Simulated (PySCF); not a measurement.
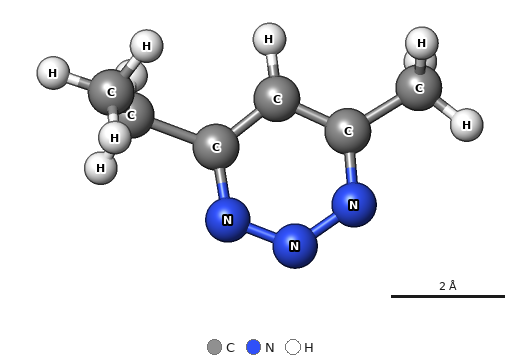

Fig. 1: The input geometry (ball-and-stick view, seen at a tilt). Bond lengths as drawn: C–C 1.22 to 1.63 Å, C–H 1.08 to 1.23 Å, C–N 1.33 Å and N–N 1.29 Å.

## C$_{6}$H$_{9}$N$_{3}$: excited-state calculation

C$_{6}$H$_{9}$N$_{3}$, SMILES CCc1cc(C)nnn1, computed with TDA PBE0/def2-SVPD, vertical, gas phase, core orbitals frozen in the response (PySCF 2.14.0).

Some settings of this run were made unusual or wrong on purpose. The geometry comes from this level: GFN2-xTB, altered.

**The input**
```
{"job": {"kind": "uv", "xc": "PBE0", "basis": "def2-SVPD", "nstates": 3, "ntriplets": 5, "tda": true, "scf": {"damp": 2.0, "max_cycle": 69}}, "charge": 0, "multiplicity": 1}
C      2.668423     0.391580    -0.385467
C      2.059439    -0.014464     0.595897
C      0.528909    -0.540489     0.449245
C     -0.538309     0.346939     0.366274
C     -1.757753    -0.197352    -0.028123
C     -3.003900     0.611217    -0.145944
N     -1.840789    -1.496498    -0.316358
N     -0.804759    -2.257158    -0.231766
N      0.349213    -1.825916     0.139199
H      2.151868     1.235928    -0.837916
H      2.752628    -0.399928    -1.125891
H      3.667256     0.710021    -0.098689
H      1.846980     0.674994     1.591492
H      2.429985    -0.974906     1.262135
H     -0.430277     1.395327     0.602668
H     -2.866089     1.410257    -0.872755
H     -3.246044     1.066302     0.813132
H     -3.823295    -0.028027    -0.460789
```

The first line tells a small driver script what to run in PySCF; the rest is the geometry in Å.

Run on 1 CPU thread, shared host.

Launch command:
```bash
OMP_NUM_THREADS=1 python <driver script> task.json out
```

**The program's output**
```
damping 2.00 in the first 6 cycles
final grid: 148576 points
cycle   1  E = -397.3421397481  dE =  1.723e+00  |g| = 5.180e-01  |ddm| = 8.276e+00
cycle   2  E = -396.7119991175  dE =  6.301e-01  |g| = 1.722e+00  |ddm| = 3.245e+00
cycle   3  E = -380.8557093680  dE =  1.586e+01  |g| = 7.399e+00  |ddm| = 3.387e+01
cycle   4  E = -169.4101629483  dE =  2.114e+02  |g| = 1.978e+01  |ddm| = 4.712e+02
cycle   5  E = 339.1919023619  dE =  5.086e+02  |g| = 1.181e+01  |ddm| = 2.178e+03
cycle   6  E = -82.6527860850  dE = -4.218e+02  |g| = 2.124e+01  |ddm| = 2.579e+03
cycle   7  E = 81.9918886734  dE =  1.646e+02  |g| = 2.227e+01  |ddm| = 8.618e+02
cycle   8  E = -307.1483398095  dE = -3.891e+02  |g| = 1.130e+01  |ddm| = 8.047e+02
cycle   9  E = -301.7436777471  dE =  5.405e+00  |g| = 1.292e+01  |ddm| = 1.453e+02
cycle  10  E = -381.4587564010  dE = -7.972e+01  |g| = 5.513e+00  |ddm| = 7.042e+01
cycle  11  E = -354.5530428333  dE =  2.691e+01  |g| = 9.680e+00  |ddm| = 9.407e+01
cycle  12  E = -394.3727542098  dE = -3.982e+01  |g| = 3.460e+00  |ddm| = 9.208e+01
cycle  13  E = -377.2746065347  dE =  1.710e+01  |g| = 6.506e+00  |ddm| = 4.215e+01
cycle  14  E = -397.0328279963  dE = -1.976e+01  |g| = 1.095e+00  |ddm| = 4.159e+01
cycle  15  E = -397.3510578898  dE = -3.182e-01  |g| = 4.111e-01  |ddm| = 3.485e+00
cycle  16  E = -397.3851947853  dE = -3.414e-02  |g| = 2.945e-01  |ddm| = 1.593e+00
cycle  17  E = -397.4038624536  dE = -1.867e-02  |g| = 1.052e-01  |ddm| = 7.270e-01
cycle  18  E = -397.4063100543  dE = -2.448e-03  |g| = 3.322e-02  |ddm| = 3.234e-01
cycle  19  E = -397.4065497673  dE = -2.397e-04  |g| = 1.464e-02  |ddm| = 1.070e-01
cycle  20  E = -397.4065998556  dE = -5.009e-05  |g| = 3.155e-03  |ddm| = 4.060e-02
cycle  21  E = -397.4066018881  dE = -2.033e-06  |g| = 1.021e-03  |ddm| = 8.520e-03
cycle  22  E = -397.4066021367  dE = -2.485e-07  |g| = 2.210e-04  |ddm| = 2.213e-03
cycle  23  E = -397.4066021486  dE = -1.193e-08  |g| = 7.625e-05  |ddm| = 6.607e-04
cycle  24  E = -397.4066021500  dE = -1.382e-09  |g| = 3.307e-05  |ddm| = 2.500e-04
cycle  25  E = -397.4066021502  dE = -2.702e-10  |g| = 1.155e-05  |ddm| = 1.117e-04
converged SCF energy = -397.4066021502

Static polarisability (au): isotropic 92.636, principal 68.172 92.643 117.094

Singlet excitations
state   eV       nm        f      main configurations
  1   3.4702    357.3   0.00676   H->L 0.99
  2   3.8232    324.3   0.00008   H->L+1 0.96
  3   4.0993    302.5   0.00021   H-1->L 0.95

Triplet excitations (Tamm-Dancoff, eV): 2.4605 3.2999 3.7825 3.9523 4.3329
```

**Outcome**

- outcome: converged
- total energy: −397.406602 hartree
- HOMO: −6.77 eV
- LUMO: −1.69 eV
- dipole moment: 5.27 D
- mean polarisability: 92.64 a.u.
- lowest singlet excitation: 3.47 eV
- wall time: 77 s
- peak memory: 1 GiB

Some settings of this run were drawn to be unusual or wrong. It converged; results that depend on the unusual settings are not reference values.

Hardware: one thread of Intel Xeon Platinum 8488C. The machine was shared with other jobs.
